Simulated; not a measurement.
**C$_{2}$H$_{6}$Cl$_{2}$HfO$_{2}$: density, localisation and related maps**

```xyz
13

Hf   -0.6968    0.5948    0.9226
O    -1.0720   -0.9245   -0.5842
C     0.3258   -1.0927   -1.0111
C     0.6355    0.3962   -1.1534
H    -0.8059    0.1726   -1.0796
Cl   -2.9491    0.6802    1.5860
Cl   -0.0651    2.8670    1.1262
O     0.4001   -0.3727    2.1334
H     0.9002   -1.6203   -0.2468
H     0.3394   -1.6635   -1.9406
H     0.7569    0.7471   -2.1760
H     1.4669    0.8010   -0.5650
H     0.7639   -0.5851    2.9886
```

A transition-state structure; geometry: PBE0-D4/def2-TZVP; core potentials replace the inner electrons of Hf.

All numbers below come from RKS PBE0-D4/def2-TZVPP.

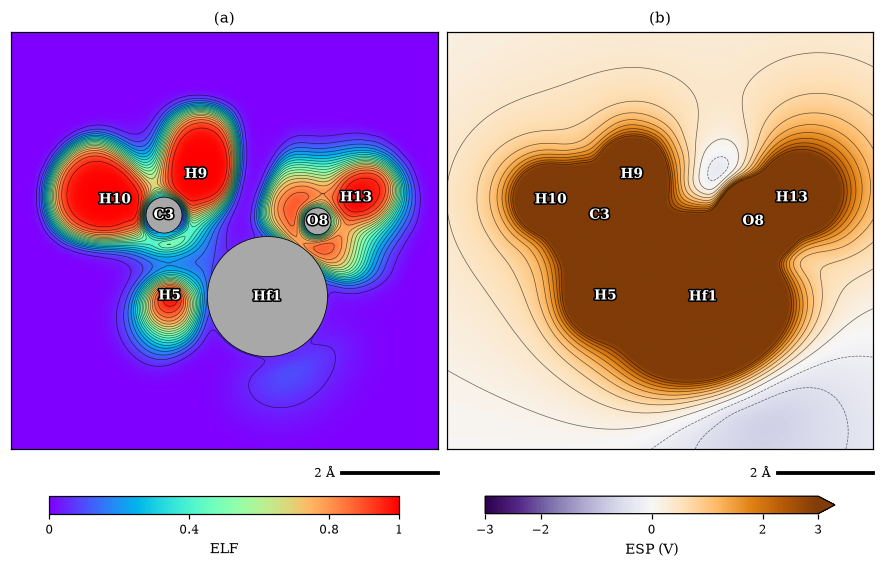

Figure 1. (a) ELF; (b) molecular electrostatic potential on the plane of atoms C3, Hf1 and H5. Grey discs cover the atomic cores in the ELF map.

**What does the map show?**

Atoms in the plane: Hf, C, H and O. Hf–O (1.90 Å): the ELF peaks at about 0.80 in the valence shell of O, 0.5 Å from its nucleus, and drops to about 0.20 between the two atoms. O–H (0.95 Å): the ELF climbs to about 1 towards the hydrogen, as it does in any bond to H: an ordinary covalent bond to hydrogen. In this plane, outside the dense part of the molecule, the potential is most negative (−0.7 V) near Cl6, which lies off the plane.

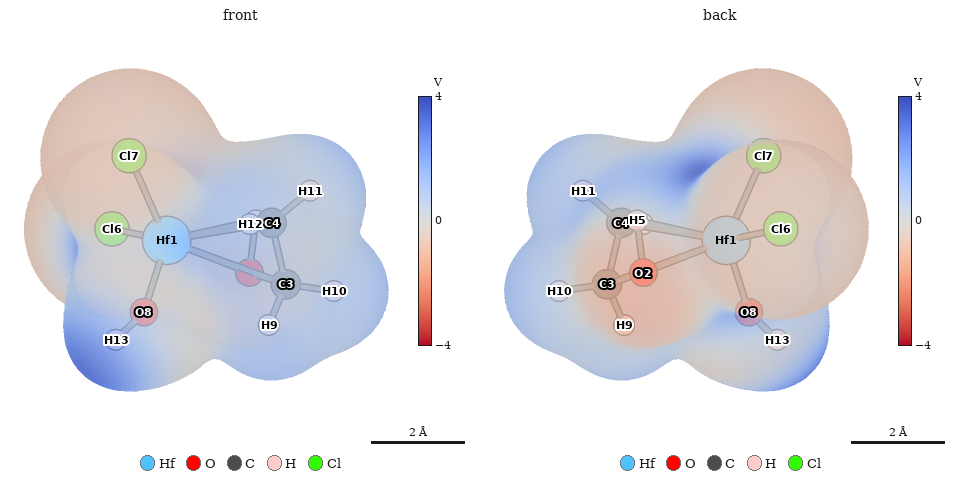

Figure 2. The electrostatic potential painted on the density surface at 0.002 e/bohr³, seen from the front and from behind; red is negative and blue positive.

**Describe the electrostatic potential map.**

The most negative region (about −1.2 V) lies over O2, the most positive (about +3.1 V) over Hf1 and H13. O2 is a likely acceptor of a hydrogen bond.

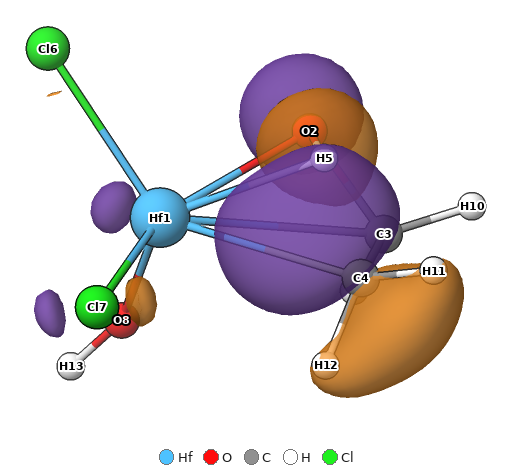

Figure 3. One frontier orbital at ±0.15 Å⁻³ᐟ² (orange and purple are the two phases), seen from one side.

**Which orbital is it: HOMO or LUMO?**

The HOMO, at −7.57 eV. By Hirshfeld shares it lies mainly on C4 (about 35 %), O2 (about 30 %) and Hf1 (about 10 %).

Timing: the PBE0-D4/def2-TZVPP run behind this (13 atoms in its input) took 5.5 s on one NVIDIA H100 GPU, with 2 threads of AMD EPYC 7R13. The command was `dft run in.yaml --threads 2 --pin off --events-out ev --progress --plain --max-ram 32768MiB --backend cuda --devices 0, --max-vram 18GiB`. The host and GPU were shared, so the time is rough. The program was a development build.
